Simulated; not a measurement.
# CsSe4Cl (built on the sites of a database entry of CsClO4): cost and accuracy of phonon frequencies, part 2 of 3

Wanted: the same phonon run on CsSe4Cl (built on the sites of a database entry of CsClO4) at several levels of theory.

DFT PBEsol, scalar-relativistic, plane waves, PAW (the session's first sound run).

So far, highest optical mode at the zone centre (no LO-TO term) (cm⁻¹): step 5 (phonons at this level, cutoff 420 eV, spin none) 230.

The structure was built from a prototype and need not be the compound's stable phase.

**6. Relaxation at the next level, cutoff 420 eV, spin none**

LDA is the simplest rung. It overbinds, so a smaller cell is to be expected. The cell is relaxed at this level first, starting from the base cell; the level goes from PBEsol, PAW to LDA, PAW.

This step: DFT LDA, scalar-relativistic, plane waves, PAW.

The input, input.yaml:

```yaml
crystal:
  lattice:
    - [0.0, 4.9159953099, 4.9159953099]
    - [4.9159953099, 0.0, 4.9159953099]
    - [4.9159953099, 4.9159953099, 0.0]
  atoms:
    - { symbol: Cs, position: [0.5, 0.5, 0.5] }
    - { symbol: Cl, position: [0.0, 0.0, 0.0] }
    - { symbol: Se, position: [0.1512066273, 0.1512066273, 0.1512066273] }
    - { symbol: Se, position: [0.5463801182, 0.1512066273, 0.1512066273] }
    - { symbol: Se, position: [0.1512066273, 0.1512066273, 0.5463801182] }
    - { symbol: Se, position: [0.1512066273, 0.5463801182, 0.1512066273] }
kpoints:
  mp_grid: { grid: [6, 6, 6] }
hamiltonian:
  xc: lda
scf:
  occupations: { method: methfessel_paxton, width: 0.2 }
output:
  forces: true
  stress: true
  eigenvalues: true
relax:
  adjacent_minimum: "off"
  f_tol: 0.001
  max_steps: 60
  cell: { stress_tol: 0.01 }
```

On the command line:

```sh
dft run input.yaml --threads 8 --pin off --max-ram 14336MiB --backend cpu --events-out ev --progress --plain --runs-dir out
```

Numbers of over 12 decimals in the logs are rounded to 6 here.

What it wrote:

```text
[...]
Crystal: 6 atoms, lattice volume = 237.610 Å³
Basis set: ecut = 420 eV, 4645 PW (Γ)
Bands: 48, of which v1, the nominal top of the filled ones, is band 40 counted from 1 (39 counted from 0)
Symmetry: 24 space group operations
[...]
k-points: 16 of 216 (time reversal used)
[...]
cell:  # Å, volume = 227.1087 Å³
    - [0, 4.842481, 4.842481]
    - [4.842481, 0, 4.842481]
    - [4.842481, 4.842481, 0]
  atoms:
    - { symbol: Cs, position: [0.500000, 0.500000, 0.500000] }
    - { symbol: Cl, position: [-3.896309327635745e-19, 0, 0] }
    - { symbol: Se, position: [0.150289, 0.150289, 0.150289] }
    - { symbol: Se, position: [0.549132, 0.150289, 0.150289] }
    - { symbol: Se, position: [0.150289, 0.150289, 0.549132] }
    - { symbol: Se, position: [0.150289, 0.549132, 0.150289] }
[key lines of the parts left out:]
SCF converged after 7 iterations
Free energy (F): -28081.340758 eV
Fermi energy:    4.196536 eV
P = ⅓ Tr σ = -0.0067 GPa (-0.067 kbar)
```

The job ended after 9.3 s (8 threads of Arm Neoverse V2, shared host; peak memory 0.85 GiB).

Relaxation path:

| step | energy less that of the first step (eV) | largest force component (eV/Å) | pressure (GPa) | volume (Å³) |
| --- | --- | --- | --- | --- |
| 1 | 0.0000 | 0.0014 | -0.94 | 237.61 |
| 2 | -0.0264 | 0.0844 | -0.22 | 230.71 |
| 3 | -0.0317 | 0.0596 | 0.05 | 225.70 |
| 4 | -0.0335 | 0.0003 | -0.01 | 227.11 |
| 5* | -0.0326 | 0.0003 | -0.01 | 227.11 |

Relaxation steps marked * repeat the geometry before them on a plane-wave basis chosen anew for their cell, so energy and pressure can jump there.

Forces are held to the 24 operations that the run works with; a distortion that breaks them can't arise in this run.

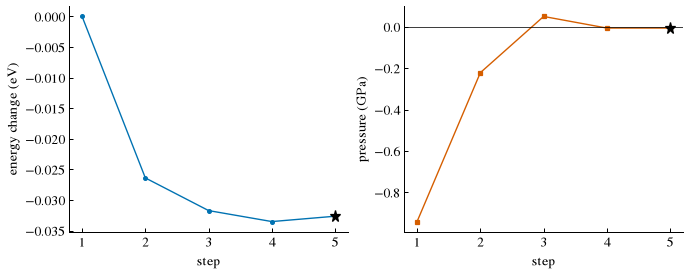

Energy and pressure along the relaxation. Stars mark steps on a basis chosen anew.

| conventional cell, symmetrised | before | after | change |
| --- | --- | --- | --- |
| a (Å) | 9.832 | 9.685 | -1.5 % |
| b (Å) | 9.832 | 9.685 | -1.5 % |
| c (Å) | 9.832 | 9.685 | -1.5 % |
| volume (Å³/atom) | 39.60 | 37.85 | -4.4 % |

The atoms that moved most (Å, as changes of fractional coordinates times the final cell):

| atom | dx | dy | dz | length |
| --- | --- | --- | --- | --- |
| Se3 | -0.009 | -0.009 | -0.009 | 0.015 |
| Se4 | -0.009 | 0.009 | 0.009 | 0.015 |
| Se5 | 0.009 | 0.009 | -0.009 | 0.015 |
| Se6 | 0.009 | -0.009 | 0.009 | 0.015 |

Numbers from this step:

| Property | Result |
| --- | --- |
| pressure | -0.006667 GPa |
| volume per atom | 37.85 Å³ |

The volume is 37.85 Å³/atom, -4.4 % against the base level.

**7. Phonons at this level, cutoff 420 eV, spin none (run 2)**

Phonons at this level's own cell.

The input, input.yaml:

```yaml
crystal:
  lattice:
    - [0.0, 4.8424808725, 4.8424808725]
    - [4.8424808725, 0.0, 4.8424808725]
    - [4.8424808725, 4.8424808725, 0.0]
  atoms:
    - { symbol: Cs, position: [0.5, 0.5, 0.5] }
    - { symbol: Cl, position: [0.0, 0.0, 0.0] }
    - { symbol: Se, position: [0.1502894414, 0.1502894414, 0.1502894414] }
    - { symbol: Se, position: [0.5491316758, 0.1502894414, 0.1502894414] }
    - { symbol: Se, position: [0.1502894414, 0.1502894414, 0.5491316758] }
    - { symbol: Se, position: [0.1502894414, 0.5491316758, 0.1502894414] }
kpoints:
  mp_grid: { grid: [6, 6, 6] }
hamiltonian:
  xc: lda
scf:
  occupations: { method: methfessel_paxton, width: 0.2 }
output:
  eigenvalues: true
phonons:
  method: dfpt
```

What it wrote:

```text
[...]
Crystal: 6 atoms, lattice volume = 227.109 Å³
Basis set: ecut = 420 eV, 4477 PW (Γ), exchange–correlation on 96×96×96 points (8 copies of the dense FFT grid, shifted against one another)
Bands: 48, of which v1, the nominal top of the filled ones, is band 40 counted from 1 (39 counted from 0)
Symmetry: 24 space group operations
k-points: 68 of 216 (irreducible under 2 space group operations, time reversal used)
[...]
k-point 1: bands = [... 36 lower, 1.8380, 1.8380, 4.2667, 4.2667, 4.4776, 5.1845, 5.3922, 5.3922, ... 4 higher]
  k-point 2: bands = [... 36 lower, 1.6302, 1.6302, 3.9917, 3.9917, 4.4853, 5.1636, 5.6134, 5.6134, ... 4 higher]
  k-point 67: bands = [... 36 lower, 1.5359, 1.5359, 3.8837, 3.8837, 4.4891, 5.1640, 5.6974, 5.6974, ... 4 higher]
[...]
ASR residual: 4.929e-5 → 0.000e0 eV/Å²; symmetrization residual: 7.856e-6 eV/Å²
  ASR residual per site (eV/Å²): 3.34e-5 3.19e-5 4.93e-5 4.93e-5 4.93e-5 4.93e-5
[...]
[key lines of the parts left out:]
SCF converged after 10 iterations
Free energy (F): -28081.340761 eV
Fermi energy:    4.196536 eV
```

Elapsed: 44 s, on 8 threads; peak memory 2.8 GiB; 5.5 min of CPU time.

Patterns of degenerate modes are one choice out of their space. The modes at Γ (shares of kinetic energy by element, %) (negative means imaginary):

| mode | frequency (cm⁻¹) | symmetry | Cs % | Cl % | Se % |
| --- | --- | --- | --- | --- | --- |
| 1 | -121.3 | T2 | 1 | 0 | 99 |
| 2 | -121.3 | T2 | 1 | 0 | 99 |
| 3 | -121.3 | T2 | 1 | 0 | 99 |
| 4 | -99.8 | E | 0 | 0 | 100 |
| 5 | -99.8 | E | 0 | 0 | 100 |
| 6 | 0.0 | acoustic | 27 | 7 | 65 |
| 7 | 0.0 | acoustic | 27 | 7 | 65 |
| 8 | 0.0 | acoustic | 27 | 7 | 65 |
| 9 | 33.6 | T2 | 72 | 3 | 25 |
| 10 | 33.6 | T2 | 72 | 3 | 25 |
| 11 | 33.6 | T2 | 72 | 3 | 25 |
| 12 | 39.9 | T1 | 0 | 0 | 100 |
| 13 | 39.9 | T1 | 0 | 0 | 100 |
| 14 | 39.9 | T1 | 0 | 0 | 100 |
| 15 | 166.2 | T2 | 0 | 89 | 11 |
| 16 | 166.2 | T2 | 0 | 89 | 11 |
| 17 | 166.2 | T2 | 0 | 89 | 11 |
| 18 | 236.2 | A1 | 0 | 0 | 100 |

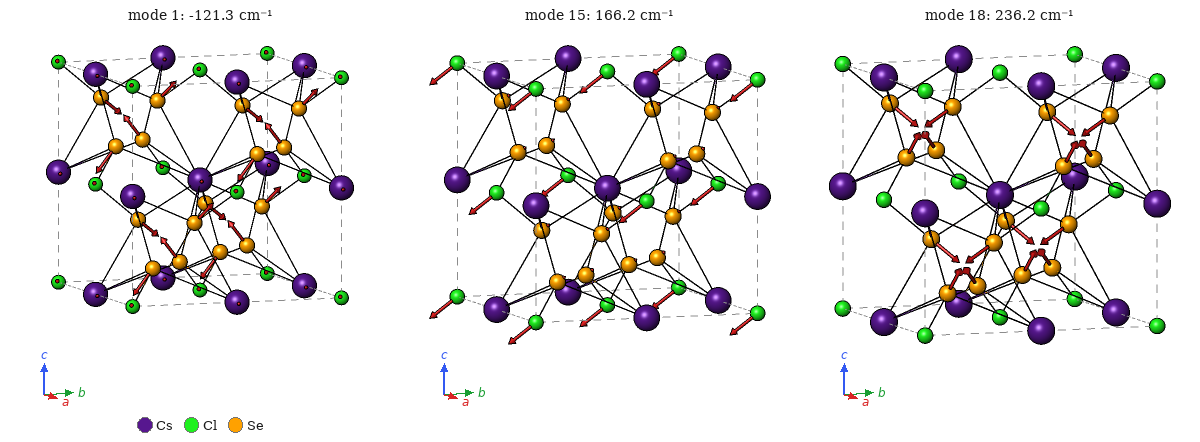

Displacement patterns of modes 1, 15 and 18 at Γ; arrows are exaggerated. Bonds to atoms that aren't drawn are left out. Some periodic images of atoms are drawn too.

The highest optical mode at the zone centre (no LO-TO term) is 236.2 cm⁻¹, +6.6 cm⁻¹ against the base run, at a volume -4.4 % from the base. Acoustic zeros apart, the lowest mode solved is imaginary, 121.3i cm⁻¹, so the energy falls along it.

**8. Relaxation at the next level, cutoff 420 eV, spin none (run 2)**

PBE is the common GGA; it tends to give cells a little large. The cell is relaxed at this level first, starting from the base cell; the level goes from PBEsol, PAW to PBE, PAW.

This step: DFT PBE, scalar-relativistic, plane waves, PAW.

The input, input.yaml:

```yaml
crystal:
  lattice:
    - [0.0, 4.9159953099, 4.9159953099]
    - [4.9159953099, 0.0, 4.9159953099]
    - [4.9159953099, 4.9159953099, 0.0]
  atoms:
    - { symbol: Cs, position: [0.5, 0.5, 0.5] }
    - { symbol: Cl, position: [0.0, 0.0, 0.0] }
    - { symbol: Se, position: [0.1512066273, 0.1512066273, 0.1512066273] }
    - { symbol: Se, position: [0.5463801182, 0.1512066273, 0.1512066273] }
    - { symbol: Se, position: [0.1512066273, 0.1512066273, 0.5463801182] }
    - { symbol: Se, position: [0.1512066273, 0.5463801182, 0.1512066273] }
kpoints:
  mp_grid: { grid: [6, 6, 6] }
hamiltonian:
  xc: pbe
scf:
  occupations: { method: methfessel_paxton, width: 0.2 }
output:
  forces: true
  stress: true
  eigenvalues: true
relax:
  adjacent_minimum: "off"
  f_tol: 0.001
  max_steps: 60
  cell: { stress_tol: 0.01 }
```

What it wrote:

```text
[...]
Crystal: 6 atoms, lattice volume = 237.610 Å³
Basis set: ecut = 420 eV, 4645 PW (Γ), exchange–correlation on 96×96×96 points (8 copies of the dense FFT grid, shifted against one another)
Bands: 48, of which v1, the nominal top of the filled ones, is band 40 counted from 1 (39 counted from 0)
Symmetry: 24 space group operations
[...]
cell:  # Å, volume = 255.5014 Å³
    - [0, 5.036410, 5.036410]
    - [5.036410, 0, 5.036410]
    - [5.036410, 5.036410, 0]
  atoms:
    - { symbol: Cs, position: [0.5, 0.5, 0.5] }
    - { symbol: Cl, position: [0, 0, 0] }
    - { symbol: Se, position: [0.152388, 0.152388, 0.152388] }
    - { symbol: Se, position: [0.542837, 0.152388, 0.152388] }
    - { symbol: Se, position: [0.152388, 0.152388, 0.542837] }
    - { symbol: Se, position: [0.152388, 0.542837, 0.152388] }
[key lines of the parts left out:]
SCF converged after 10 iterations
Free energy (F): -28626.229875 eV
Fermi energy:    3.461477 eV
P = ⅓ Tr σ = -0.0045 GPa (-0.045 kbar)
```

Wall time 10 s (8 threads); peak memory 0.91 GiB; 74 s of CPU time.

The steps of the relaxation:

| step | energy less that of the first step (eV) | largest force component (eV/Å) | pressure (GPa) | volume (Å³) |
| --- | --- | --- | --- | --- |
| 1 | 0.0000 | 0.0548 | 1.46 | 237.61 |
| 2 | -0.0539 | 0.1326 | 0.25 | 248.49 |
| 3 | -0.0702 | 0.0480 | 0.04 | 256.11 |
| 4 | -0.0713 | 0.0000 | 0.00 | 255.50 |
| 5* | -0.0717 | 0.0001 | 0.00 | 255.50 |

Relaxation steps marked * repeat the geometry before them on a plane-wave basis chosen anew for their cell, so energy and pressure can jump there.

Forces are held to the 24 operations that the run works with; a distortion that breaks them can't arise in this run.

| conventional cell, symmetrised | before | after | change |
| --- | --- | --- | --- |
| a (Å) | 9.832 | 10.073 | +2.4 % |
| b (Å) | 9.832 | 10.073 | +2.4 % |
| c (Å) | 9.832 | 10.073 | +2.4 % |
| volume (Å³/atom) | 39.60 | 42.58 | +7.5 % |

The atoms that moved most (Å, as changes of fractional coordinates times the final cell):

| atom | dx | dy | dz | length |
| --- | --- | --- | --- | --- |
| Se4 | 0.012 | -0.012 | -0.012 | 0.021 |
| Se5 | -0.012 | -0.012 | 0.012 | 0.021 |
| Se6 | -0.012 | 0.012 | -0.012 | 0.021 |
| Se3 | 0.012 | 0.012 | 0.012 | 0.021 |

The relaxed structure:

```cif
data_structure
_symmetry_space_group_name_H-M 'P 1'
_symmetry_Int_Tables_number 1
_cell_length_a 7.1226
_cell_length_b 7.1226
_cell_length_c 7.1226
_cell_angle_alpha 60.000
_cell_angle_beta 60.000
_cell_angle_gamma 60.000
_cell_volume 255.50
loop_
_atom_site_label
_atom_site_type_symbol
_atom_site_fract_x
_atom_site_fract_y
_atom_site_fract_z
_atom_site_occupancy
Cs1 Cs 0.50000 0.50000 0.50000 1
Cl2 Cl 0.00000 0.00000 0.00000 1
Se3 Se 0.15239 0.15239 0.15239 1
Se4 Se 0.54284 0.15239 0.15239 1
Se5 Se 0.15239 0.15239 0.54284 1
Se6 Se 0.15239 0.54284 0.15239 1
```

The volume is 42.58 Å³/atom, +7.5 % against the base level.

**9. Phonons at this level, cutoff 420 eV, spin none (run 3)**

Phonons at this level's own cell.

The input, input.yaml:

```yaml
crystal:
  lattice:
    - [0.0, 5.0364103095, 5.0364103095]
    - [5.0364103095, 0.0, 5.0364103095]
    - [5.0364103095, 5.0364103095, 0.0]
  atoms:
    - { symbol: Cs, position: [0.5, 0.5, 0.5] }
    - { symbol: Cl, position: [0.0, 0.0, 0.0] }
    - { symbol: Se, position: [0.1523876786, 0.1523876786, 0.1523876786] }
    - { symbol: Se, position: [0.5428369642, 0.1523876786, 0.1523876786] }
    - { symbol: Se, position: [0.1523876786, 0.1523876786, 0.5428369642] }
    - { symbol: Se, position: [0.1523876786, 0.5428369642, 0.1523876786] }
kpoints:
  mp_grid: { grid: [6, 6, 6] }
hamiltonian:
  xc: pbe
scf:
  occupations: { method: methfessel_paxton, width: 0.2 }
output:
  eigenvalues: true
phonons:
  method: dfpt
```

What it wrote:

```text
[...]
Crystal: 6 atoms, lattice volume = 255.501 Å³
Basis set: ecut = 420 eV, 5029 PW (Γ), exchange–correlation on 96×96×96 points (8 copies of the dense FFT grid, shifted against one another)
Bands: 48, of which v1, the nominal top of the filled ones, is band 40 counted from 1 (39 counted from 0)
Symmetry: 24 space group operations
k-points: 68 of 216 (irreducible under 2 space group operations, time reversal used)
[...]
k-point 1: bands = [... 36 lower, 1.1126, 1.1126, 3.5238, 3.5238, 3.6616, 4.3760, 4.5430, 4.5430, ... 4 higher]
  k-point 2: bands = [... 36 lower, 0.9816, 0.9816, 3.3263, 3.3263, 3.6667, 4.3001, 4.7021, 4.7021, ... 4 higher]
  k-point 67: bands = [... 36 lower, 0.9352, 0.9352, 3.2463, 3.2463, 3.6692, 4.2691, 4.7645, 4.7645, ... 4 higher]
[...]
ASR residual: 7.537e-5 → 0.000e0 eV/Å²; symmetrization residual: 8.782e-6 eV/Å²
  ASR residual per site (eV/Å²): 3.21e-5 7.54e-5 3.73e-5 3.73e-5 3.73e-5 3.73e-5
[...]
[key lines of the parts left out:]
SCF converged after 11 iterations
Free energy (F): -28626.229875 eV
Fermi energy:    3.461477 eV
```

The job ended after 48 s (8 threads; peak memory 3.2 GiB).

Patterns of degenerate modes are one choice out of their space. Modes at Γ, with each element's share of the kinetic energy (negative means imaginary):

| mode | frequency (cm⁻¹) | symmetry | Cs % | Cl % | Se % |
| --- | --- | --- | --- | --- | --- |
| 1 | -137.2 | T2 | 0 | 1 | 98 |
| 2 | -137.2 | T2 | 0 | 1 | 98 |
| 3 | -137.2 | T2 | 0 | 1 | 98 |
| 4 | -125.1 | E | 0 | 0 | 100 |
| 5 | -125.1 | E | 0 | 0 | 100 |
| 6 | 0.0 | acoustic | 27 | 7 | 65 |
| 7 | 0.0 | acoustic | 27 | 7 | 65 |
| 8 | 0.0 | acoustic | 27 | 7 | 65 |
| 9 | 27.2 | T2 | 72 | 3 | 25 |
| 10 | 27.2 | T2 | 72 | 3 | 25 |
| 11 | 27.2 | T2 | 72 | 3 | 25 |
| 12 | 43.3 | T1 | 0 | 0 | 100 |
| 13 | 43.3 | T1 | 0 | 0 | 100 |
| 14 | 43.3 | T1 | 0 | 0 | 100 |
| 15 | 125.5 | T2 | 0 | 89 | 11 |
| 16 | 125.5 | T2 | 0 | 89 | 11 |
| 17 | 125.5 | T2 | 0 | 89 | 11 |
| 18 | 217.0 | A1 | 0 | 0 | 100 |

The highest optical mode at the zone centre (no LO-TO term) is 217.0 cm⁻¹, -12.6 cm⁻¹ against the base run, at a volume +7.5 % from the base. Acoustic zeros apart, the lowest mode solved is imaginary, 137.2i cm⁻¹, so the energy falls along it.

**10. Relaxation at the next level, cutoff 420 eV, spin none (run 3)**

revPBE binds more weakly than PBE, so it marks the soft end of the GGA family. The cell is relaxed at this level first, starting from the base cell; the level goes from PBEsol, PAW to revPBE, PAW.

This step: DFT revPBE, scalar-relativistic, plane waves, PAW.

The input, input.yaml:

```yaml
crystal:
  lattice:
    - [0.0, 4.9159953099, 4.9159953099]
    - [4.9159953099, 0.0, 4.9159953099]
    - [4.9159953099, 4.9159953099, 0.0]
  atoms:
    - { symbol: Cs, position: [0.5, 0.5, 0.5] }
    - { symbol: Cl, position: [0.0, 0.0, 0.0] }
    - { symbol: Se, position: [0.1512066273, 0.1512066273, 0.1512066273] }
    - { symbol: Se, position: [0.5463801182, 0.1512066273, 0.1512066273] }
    - { symbol: Se, position: [0.1512066273, 0.1512066273, 0.5463801182] }
    - { symbol: Se, position: [0.1512066273, 0.5463801182, 0.1512066273] }
kpoints:
  mp_grid: { grid: [6, 6, 6] }
hamiltonian:
  xc: revpbe
scf:
  occupations: { method: methfessel_paxton, width: 0.2 }
output:
  forces: true
  stress: true
  eigenvalues: true
relax:
  adjacent_minimum: "off"
  f_tol: 0.001
  max_steps: 60
  cell: { stress_tol: 0.01 }
```

What it wrote:

```text
[...]
Crystal: 6 atoms, lattice volume = 237.610 Å³
Basis set: ecut = 420 eV, 4645 PW (Γ), exchange–correlation on 96×96×96 points (8 copies of the dense FFT grid, shifted against one another)
Bands: 48, of which v1, the nominal top of the filled ones, is band 40 counted from 1 (39 counted from 0)
Symmetry: 24 space group operations
[...]
- [0, 5.128829, 5.128829]
    - [5.128829, 0, 5.128829]
    - [5.128829, 5.128829, 0]
  atoms:
    - { symbol: Cs, position: [0.500000, 0.500000, 0.500000] }
    - { symbol: Cl, position: [0, 5.660675815621797e-19, -1.5438206769878265e-19] }
    - { symbol: Se, position: [0.153720, 0.153720, 0.153720] }
    - { symbol: Se, position: [0.538841, 0.153720, 0.153720] }
    - { symbol: Se, position: [0.153720, 0.153720, 0.538841] }
    - { symbol: Se, position: [0.153720, 0.538841, 0.153720] }
[key lines of the parts left out:]
SCF converged after 11 iterations
Free energy (F): -28653.151649 eV
Fermi energy:    3.146357 eV
P = ⅓ Tr σ = 0.0096 GPa (0.096 kbar)
```

Wall time 11 s (8 threads); peak memory 0.95 GiB; 78 s of CPU time.

Step by step:

| step | energy less that of the first step (eV) | largest force component (eV/Å) | pressure (GPa) | volume (Å³) |
| --- | --- | --- | --- | --- |
| 1 | 0.0000 | 0.0481 | 2.32 | 237.61 |
| 2 | -0.1442 | 0.1929 | 0.50 | 255.10 |
| 3 | -0.1939 | 0.0807 | 0.20 | 268.85 |
| 4 | -0.1970 | 0.0003 | 0.01 | 269.83 |
| 5* | -0.1975 | 0.0005 | 0.01 | 269.83 |

Relaxation steps marked * repeat the geometry before them on a plane-wave basis chosen anew for their cell, so energy and pressure can jump there.

The run keeps the 24 symmetry operations that it works with, so distortions that break them were not tested.

| conventional cell, symmetrised | before | after | change |
| --- | --- | --- | --- |
| a (Å) | 9.832 | 10.258 | +4.3 % |
| b (Å) | 9.832 | 10.258 | +4.3 % |
| c (Å) | 9.832 | 10.258 | +4.3 % |
| volume (Å³/atom) | 39.60 | 44.97 | +13.6 % |

The atoms that moved most (Å, as changes of fractional coordinates times the final cell):

| atom | dx | dy | dz | length |
| --- | --- | --- | --- | --- |
| Se5 | -0.026 | -0.026 | 0.026 | 0.045 |
| Se6 | -0.026 | 0.026 | -0.026 | 0.045 |
| Se4 | 0.026 | -0.026 | -0.026 | 0.045 |
| Se3 | 0.026 | 0.026 | 0.026 | 0.045 |

The volume is 44.97 Å³/atom, +13.6 % against the base level.

The cell grew by 13.6 % in volume. From the first step to the last the energy fell by 0.198 eV, across changes of basis, and the largest move was 0.045 Å (Se5 and 3 other atoms alike).

**11. Phonons at this level, cutoff 420 eV, spin none (run 4)**

Phonons at this level's own cell.

The input, input.yaml:

```yaml
crystal:
  lattice:
    - [0.0, 5.1288289919, 5.1288289919]
    - [5.1288289919, 0.0, 5.1288289919]
    - [5.1288289919, 5.1288289919, 0.0]
  atoms:
    - { symbol: Cs, position: [0.5, 0.5, 0.5] }
    - { symbol: Cl, position: [0.0, 0.0, 0.0] }
    - { symbol: Se, position: [0.1537195951, 0.1537195951, 0.1537195951] }
    - { symbol: Se, position: [0.5388412148, 0.1537195951, 0.1537195951] }
    - { symbol: Se, position: [0.1537195951, 0.1537195951, 0.5388412148] }
    - { symbol: Se, position: [0.1537195951, 0.5388412148, 0.1537195951] }
kpoints:
  mp_grid: { grid: [6, 6, 6] }
hamiltonian:
  xc: revpbe
scf:
  occupations: { method: methfessel_paxton, width: 0.2 }
output:
  eigenvalues: true
phonons:
  method: dfpt
```

What it wrote:

```text
[...]
Crystal: 6 atoms, lattice volume = 269.827 Å³
Basis set: ecut = 420 eV, 5209 PW (Γ), exchange–correlation on 100×100×100 points (8 copies of the dense FFT grid, shifted against one another)
Bands: 48, of which v1, the nominal top of the filled ones, is band 40 counted from 1 (39 counted from 0)
Symmetry: 24 space group operations
k-points: 68 of 216 (irreducible under 2 space group operations, time reversal used)
[...]
k-point 1: bands = [... 36 lower, 0.7927, 0.7927, 3.1994, 3.1994, 3.3089, 4.0165, 4.1638, 4.1638, ... 4 higher]
  k-point 2: bands = [... 36 lower, 0.6918, 0.6918, 3.0364, 3.0364, 3.3130, 3.9286, 4.2979, 4.2979, ... 4 higher]
  k-point 67: bands = [... 36 lower, 0.6604, 0.6604, 2.9695, 2.9695, 3.3150, 3.8905, 4.3516, 4.3516, ... 4 higher]
[...]
ASR residual: 6.007e-5 → 0.000e0 eV/Å²; symmetrization residual: 6.137e-6 eV/Å²
  ASR residual per site (eV/Å²): 1.13e-5 6.01e-5 3.37e-5 3.37e-5 3.37e-5 3.37e-5
[...]
[key lines of the parts left out:]
SCF converged after 11 iterations
Free energy (F): -28653.151649 eV
Fermi energy:    3.146358 eV
```

The job ended after 54 s (8 threads; peak memory 3.3 GiB).

The highest optical mode at the zone centre (no LO-TO term) is 210.4 cm⁻¹, -19.2 cm⁻¹ against the base run, at a volume +13.6 % from the base. Acoustic zeros apart, the lowest mode solved is imaginary, 143.8i cm⁻¹, so the energy falls along it.

[end of part 2 of 3]

[Logs are printed without paths, hosts, clocks, repeated set-up lines and the standing remarks that a program may print on its own settings, such as how far it seeks lower states.]

[Hosts, paths, dates, database ids (printed as entryN), source tags and the programs' standing remarks are cut or masked in the printed files.]
